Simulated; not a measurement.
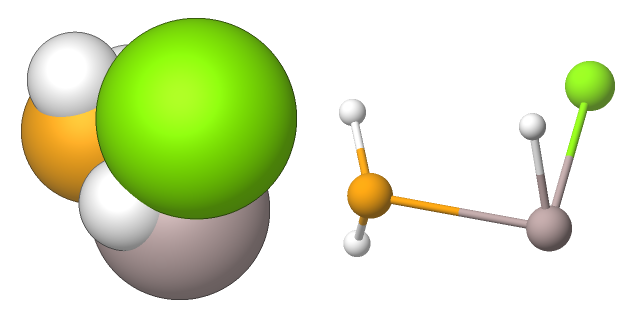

Two views of one molecule. Colours: aluminium light grey, magnesium green, selenium orange, hydrogen white.

The computed structure is the end point of a PBE0-D4/def2-TZVP optimisation. No frequency run is at hand to confirm it as a minimum.

What is the molecular formula?

AlH3MgSe, 6 atoms: 1 aluminium, 3 hydrogen, 1 magnesium and 1 selenium.

How many atoms are distinct by symmetry?

6: 1 Al, 1 Mg, 1 Se, 1 H, 1 H, 1 H.

The parts below concern this one geometry. Atoms keep their numbers from picture to picture.

Shape

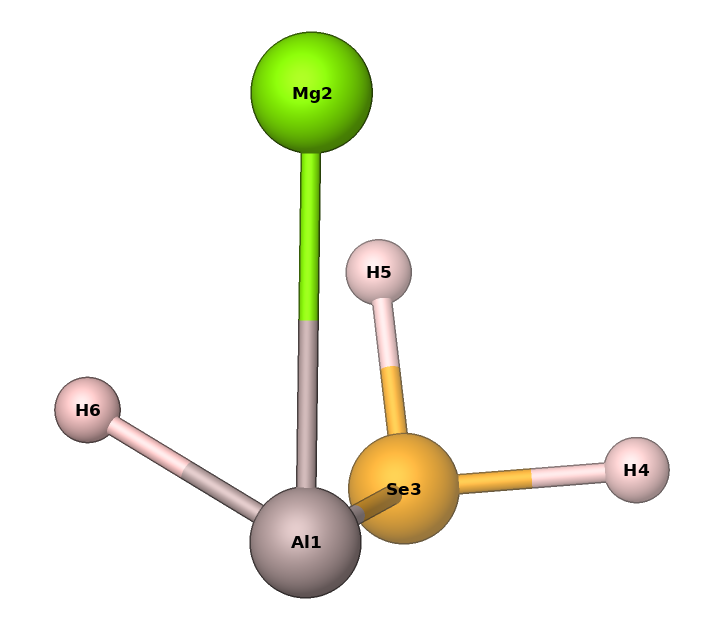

Se3 lies behind Al1. The molecule seen a little off the Al1–Se3 bond, Al1 in front. Distant atoms are faded towards the background colour. No frequency run is at hand to confirm it as a minimum.

What is the torsion angle Mg2–Al1–Se3–H4? The sign is positive where the front bond must turn clockwise to cover the back bond.

86°, about perpendicular.

Electronic properties

No frequency run is at hand to confirm it as a minimum. Level of theory: RKS PBE0-D4/def2-TZVPP.

Estimate the HOMO energy (Kohn–Sham orbital).

−5.21 eV.

What is the LUMO energy (Kohn–Sham orbital)?

−1.93 eV.

Dipole moment

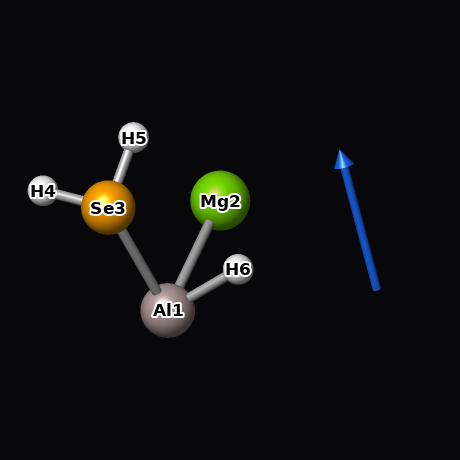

The arrow beside the molecule shows the direction of the dipole moment, from the negative to the positive end (its length means nothing). No frequency run is at hand to confirm it as a minimum. Level of theory: RKS PBE0-D4/def2-TZVP.

How large is the dipole moment?

2.74 D; it points from the side of Al1 to the side of H5 (the outermost atoms at the two ends).

Charges

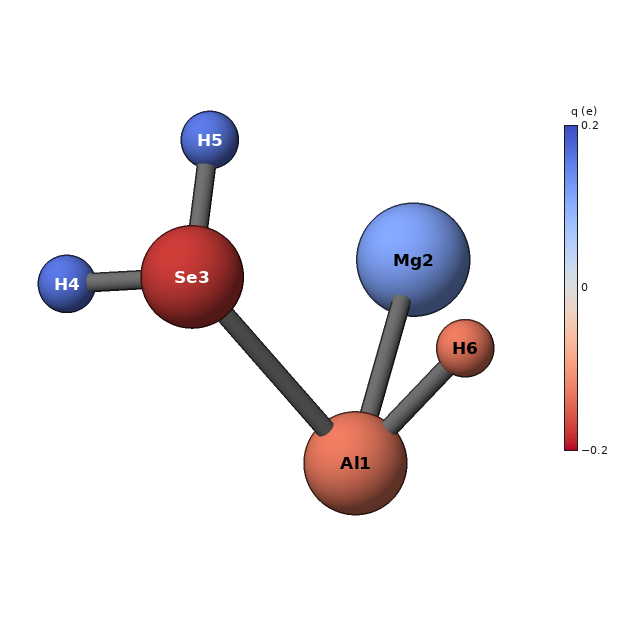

Atoms are coloured by their Mulliken charges. No frequency run is at hand to confirm it as a minimum. Method: RKS PBE0-D4/def2-TZVP.

Which atom carries the highest charge (most positive or least negative)?

H4, H5 (0.16 e).

And the lowest?

Se3 (−0.18 e).

List the Mulliken charges.

```csv
atom,value (e)
Al1,−0.13
Mg2,0.11
Se3,−0.18
H4,0.16
H5,0.16
H6,−0.13
```

Mulliken values depend strongly on the basis set and can even reverse the polarity of a bond.

Wall-clock times with 6 atoms in the input: PBE0-D4/def2-TZVPP, 3 s; PBE0-D4/def2-TZVP, 2.1 min. They ran on 2 threads of Arm Neoverse V2. Launch command: `dft run in.yaml --threads 2 --pin off --events-out ev --progress --plain --max-ram 4352MiB`. The times give a sense of scale, and aren't a controlled comparison. The hosts were shared with other jobs. The program was a development build.
